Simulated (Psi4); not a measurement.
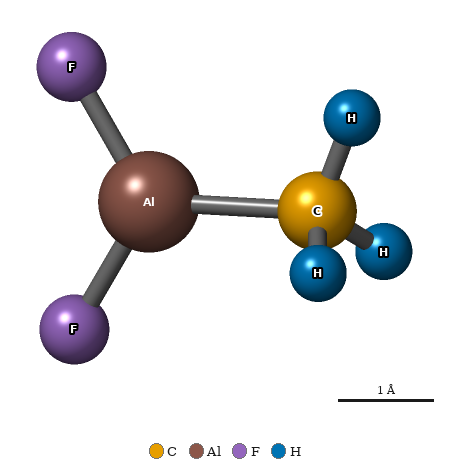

**Figure 1.** The structure as given in the input (ball-and-stick view, seen at an oblique angle). Sticks mark near contacts. Bond lengths as drawn: Al–C 1.93 Å, Al–F 1.64 Å and C–H 1.09 Å.

## Run report: CH₃AlF₂, geometry relaxation (part 1 of 2)

- system: CH₃AlF₂
- method: TPSS/3-21G, RKS (Psi4 1.11)

The geometry comes from this level: PBE0-D4/def2-TZVP.

The input (run_ase.py)
```python
import numpy as np
from ase.calculators.psi4 import Psi4
from ase import Atoms
from ase.optimize import LBFGS

a = Atoms(['C', 'Al', 'F', 'F', 'H', 'H', 'H'], positions=[
    [-0.253600, 0.825900, -0.238700],
    [0.293100, -0.956200, 0.245500],
    [1.513200, -1.219500, 1.315500],
    [-0.423400, -2.297600, -0.378600],
    [-1.075800, 0.816000, -0.956100],
    [-0.573400, 1.384500, 0.645100],
    [0.581100, 1.378900, -0.678200],
])
calc = Psi4(atoms=a, method='tpss', basis='3-21G', memory='1600MB', num_threads=1, charge=0, multiplicity=1, label='calc', reference='rks')
a.calc = calc

opt = LBFGS(a)
done = opt.run(fmax=0.02, steps=60)
print('converged:', done)
for s, p in zip(a.symbols, a.positions):
    print(f'{s:2s} {p[0]:12.6f} {p[1]:12.6f} {p[2]:12.6f}')
```

Hardware: 1 thread of Intel Xeon (Granite Rapids), 32 GiB of memory available, shared host.

Launched with:
```bash
python run_ase.py
```

The program's output
```
gradient() will perform analytic gradient computation.

   => Loading Basis Set <=

    Name: 3-21G
    Role: ORBITAL
    Keyword: BASIS

         ---------------------------------------------------------
                                   SCF
                              RKS Reference
                        1 Threads,   1525 MiB Core
         ---------------------------------------------------------

  ==> Geometry <==

    Molecular point group: c1
    Full point group: C1

    Geometry (in Angstrom), charge = 0, multiplicity = 1:

       Center              X                  Y                   Z               Mass
    ------------   -----------------  -----------------  -----------------  -----------------
         C           -0.573779394502     1.868146202925    -0.508264166616    12.000000000000
         AL          -0.021221025405     0.059268281902    -0.018706349211    26.981538530000
         F            1.216120557391    -0.275043653194     1.066553474201    18.998403162730
         F           -0.715175620001    -1.345596891658    -0.622912240882    18.998403162730
         H           -1.402827013700     1.860214321859    -1.231569377455     1.007825032230
         H           -0.903052249363     2.432760979351     0.378663141075     1.007825032230
         H            0.262642422965     2.427118335606    -0.957506157110     1.007825032230

  Running in c1 symmetry.

  Rotational constants: A =      0.22005  B =      0.17287  C =      0.09861 [cm^-1]
  Rotational constants: A =   6596.94880  B =   5182.39596  C =   2956.16623 [MHz]
  Nuclear repulsion =  153.394587681552025

  Charge       = 0
  Multiplicity = 1
  Electrons    = 40
  Nalpha       = 20
  Nbeta        = 20

  ==> Algorithm <==

  SCF Algorithm Type is DF.
  DIIS enabled.
  MOM disabled.
  Fractional occupation disabled.
  Guess Type is SAD.
  Energy threshold   = 1.00e-08
  Density threshold  = 1.00e-08
  Integral threshold = 1.00e-12

  ==> Primary Basis <==

  Basis Set: 3-21G
    Blend: 3-21G
    Number of shells: 28
    Number of basis functions: 46
    Number of Cartesian functions: 46
    Spherical Harmonics?: false
    Max angular momentum: 1

  ==> DFT Potential <==

   => LibXC <=

    Version 7.1.2

   => Composite Functional: TPSS <=

    TPSS Meta-GGA XC Functional

    Deriv               =              1
    GGA                 =           TRUE
    Meta                =           TRUE

    Exchange Hybrid     =          FALSE
    MP2 Hybrid          =          FALSE

   => Exchange Functionals <=

    1.0000   XC_MGGA_X_TPSS

   => Correlation Functionals <=

    1.0000   XC_MGGA_C_TPSS

   => LibXC Density Thresholds  <==

    XC_MGGA_C_TPSS:  1.00E-15
    XC_MGGA_X_TPSS:  1.00E-15

   => Molecular Quadrature <=

    Radial Scheme          =       TREUTLER
    Pruning Scheme         =           NONE
    Nuclear Scheme         =       TREUTLER

    Blocking Scheme        =         OCTREE
    BS radius alpha        =              1
    Pruning alpha          =              1
    Radial Points          =             75
    Spherical Points       =            302
    Total Points           =         152238
    Total Blocks           =           1193
    Max Points             =            256
    Max Functions          =             44
    Weights Tolerance      =       1.00E-15

   => Loading Basis Set <=

    Name: (3-21G AUX)
    Role: JKFIT
    Keyword: DF_BASIS_SCF

  ==> Integral Setup <==

  DFHelper Memory: AOs need 0.010 GiB; user supplied 0.757 GiB.
  SCF_SUBTYPE=INCORE selected. In-core MEM_DF algorithm will be used.
  Using in-core AOs.

  ==> MemDFJK: Density-Fitted J/K Matrices <==

    J tasked:                   Yes
    K tasked:                    No
    wK tasked:                   No
    Memory [MiB]:               774
    Algorithm:                 Core
    Schwarz Cutoff:           1E-12
    Mask sparsity (%):       3.9698
    Fitting Condition:        1E-10

   => Auxiliary Basis Set <=

  Basis Set: (3-21G AUX)
    Blend: DEF2-UNIVERSAL-JKFIT
    Number of shells: 131
    Number of basis functions: 490
    Number of Cartesian functions: 490
    Spherical Harmonics?: false
    Max angular momentum: 4

  Cached 100.0% of DFT collocation blocks in 0.361 [GiB].

  Minimum eigenvalue in the overlap matrix is 3.3742187036E-02.
  Reciprocal condition number of the overlap matrix is 7.8328576251E-03.
    Using symmetric orthogonalization.

  ==> Pre-Iterations <==

  SCF Guess: Superposition of Atomic Densities via on-the-fly atomic UHF (no occupation information).

   -------------------------
    Irrep   Nso     Nmo
   -------------------------
     A         46      46
   -------------------------
    Total      46      46
   -------------------------

  ==> Iterations <==

                           Total Energy        Delta E     RMS |[F,P]|

   @DF-RKS iter SAD:  -478.71698643989185   -4.78717e+02   0.00000e+00
   @DF-RKS iter   1:  -479.28980238751865   -5.72816e-01   1.81752e-02 ADIIS/DIIS
   @DF-RKS iter   2:  -478.93026833215742    3.59534e-01   2.63012e-02 ADIIS/DIIS
   @DF-RKS iter   3:  -479.56647726110600   -6.36209e-01   3.26024e-03 ADIIS/DIIS
   @DF-RKS iter   4:  -479.57351492049497   -7.03766e-03   1.65450e-03 ADIIS/DIIS
   @DF-RKS iter   5:  -479.57635552728635   -2.84061e-03   1.06955e-04 ADIIS/DIIS
   @DF-RKS iter   6:  -479.57637127201326   -1.57447e-05   1.91407e-05 DIIS
   @DF-RKS iter   7:  -479.57637157844255   -3.06429e-07   1.58790e-06 DIIS
   @DF-RKS iter   8:  -479.57637158055508   -2.11253e-09   1.17368e-06 DIIS
   @DF-RKS iter   9:  -479.57637158152312   -9.68043e-10   1.24605e-07 DIIS
   @DF-RKS iter  10:  -479.57637158153534   -1.22213e-11   8.98974e-09 DIIS
  Energy and wave function converged.

  ==> Post-Iterations <==

   Electrons on quadrature grid:
      Ntotal   =   39.9998631854 ; deviation = -1.368e-04

    Orbital Energies [Eh]
    ---------------------

    Doubly Occupied:

       1A    -55.271763     2A    -24.246055     3A    -24.245802
       4A     -9.942097     5A     -3.995988     6A     -2.563874
       7A     -2.559368     8A     -2.557346     9A     -1.048523
      10A     -1.039229    11A     -0.648693    12A     -0.391472
      13A     -0.376589    14A     -0.376485    15A     -0.343735
      16A     -0.330312    17A     -0.323652    18A     -0.296018
      19A     -0.294721    20A     -0.283607

    Virtual:

      21A     -0.027023    22A     -0.026023    23A      0.066521
      24A      0.087013    25A      0.135010    26A      0.143910
      27A      0.190836    28A      0.228100    29A      0.272597
      30A      0.336359    31A      0.351860    32A      0.718193
      33A      0.766255    34A      0.781010    35A      1.022616
      36A      1.027106    37A      1.051858    38A      1.631104
      39A      1.767787    40A      1.818833    41A      1.869048
      42A      1.950597    43A      1.973089    44A      2.043198
      45A      3.215212    46A      3.286583

    Final Occupation by Irrep:
              A
    DOCC [    20 ]
    NA   [    20 ]
    NB   [    20 ]

  @DF-RKS Final Energy:  -479.57637158153534

   => Energetics <=

    Nuclear Repulsion Energy =            153.3945876815520251
    One-Electron Energy =                -972.1456551172173022
    Two-Electron Energy =                 385.3566371444163678
    DFT Exchange-Correlation Energy =     -46.1819412902864528
    Empirical Dispersion Energy =           0.0000000000000000
    VV10 Nonlocal Energy =                  0.0000000000000000
    Total Energy =                       -479.5763715815353407

Computation Completed

Properties will be evaluated at   0.000000,   0.000000,   0.000000 [a0]

Properties computed using the SCF density matrix

 Multipole Moments:

 ------------------------------------------------------------------------------------
     Multipole            Electronic (a.u.)      Nuclear  (a.u.)        Total (a.u.)
 ------------------------------------------------------------------------------------

 L = 1.  Multiply by 2.5417464519 to convert [e a0] to [Debye]
 Dipole X            :          2.1069604           -2.3683599           -0.2613996
 Dipole Y            :         -6.9184617            7.7737543            0.8552926
 Dipole Z            :          1.8668653           -2.0983686           -0.2315033
 Magnitude           :                                                    0.9238230

 ------------------------------------------------------------------------------------

	total time  =          5 seconds =       0.08 minutes

         ------------------------------------------------------------
                                   SCF GRAD
         ------------------------------------------------------------

  ==> Geometry <==

    Molecular point group: c1
    Full point group: C1

    Geometry (in Angstrom), charge = 0, multiplicity = 1:

       Center              X                  Y                   Z               Mass
    ------------   -----------------  -----------------  -----------------  -----------------
         C           -0.573779394502     1.868146202925    -0.508264166616    12.000000000000
         AL          -0.021221025405     0.059268281902    -0.018706349211    26.981538530000
         F            1.216120557391    -0.275043653194     1.066553474201    18.998403162730
         F           -0.715175620001    -1.345596891658    -0.622912240882    18.998403162730
         H           -1.402827013700     1.860214321859    -1.231569377455     1.007825032230
         H           -0.903052249363     2.432760979351     0.378663141075     1.007825032230
         H            0.262642422965     2.427118335606    -0.957506157110     1.007825032230

  Nuclear repulsion =  153.394587681552025

  ==> Basis Set <==

  Basis Set: 3-21G
    Blend: 3-21G
    Number of shells: 28
    Number of basis functions: 46
    Number of Cartesian functions: 46
    Spherical Harmonics?: false
    Max angular momentum: 1

  ==> DFJKGrad: Density-Fitted SCF Gradients <==

    Gradient:                    1
    J tasked:                  Yes
    K tasked:                   No
    wK tasked:                  No
    Integrals threads:           1
    Memory [MiB]:             1144
    Schwarz Cutoff:          1E-12
    Fitting Condition:       1E-10

   => Auxiliary Basis Set <=

  Basis Set: (3-21G AUX)
    Blend: DEF2-UNIVERSAL-JKFIT
    Number of shells: 131
    Number of basis functions: 490
    Number of Cartesian functions: 490
    Spherical Harmonics?: false
    Max angular momentum: 4

  ==> DFT Potential <==

   => LibXC <=

    Version 7.1.2

   => Composite Functional: TPSS <=

    TPSS Meta-GGA XC Functional

    Deriv               =              1
    GGA                 =           TRUE
    Meta                =           TRUE

    Exchange Hybrid     =          FALSE
    MP2 Hybrid          =          FALSE

   => Exchange Functionals <=

    1.0000   XC_MGGA_X_TPSS

   => Correlation Functionals <=

    1.0000   XC_MGGA_C_TPSS

   => LibXC Density Thresholds  <==

    XC_MGGA_C_TPSS:  1.00E-15
    XC_MGGA_X_TPSS:  1.00E-15

   => Molecular Quadrature <=

    Radial Scheme          =       TREUTLER
    Pruning Scheme         =           NONE
    Nuclear Scheme         =       TREUTLER

    Blocking Scheme        =         OCTREE
    BS radius alpha        =              1
    Pruning alpha          =              1
    Radial Points          =             75
    Spherical Points       =            302
    Total Points           =         152238
    Total Blocks           =           1193
    Max Points             =            256
    Max Functions          =             44
    Weights Tolerance      =       1.00E-15

  -Total Gradient:
     Atom            X                  Y                   Z
    ------   -----------------  -----------------  -----------------
       1        0.000028027921    -0.000137552710     0.000024304225
       2       -0.000104918691     0.000284583914    -0.000091699878
       3        0.000257400274     0.000109574039     0.000223948935
       4       -0.000121477024    -0.000293384131    -0.000107080063
       5        0.000187231452     0.000126403442     0.000162677293
       6        0.000049016255    -0.000150738476    -0.000222306379
       7       -0.000214579475    -0.000150012787     0.000079590794

	total time  =          0 seconds =       0.00 minutes
```
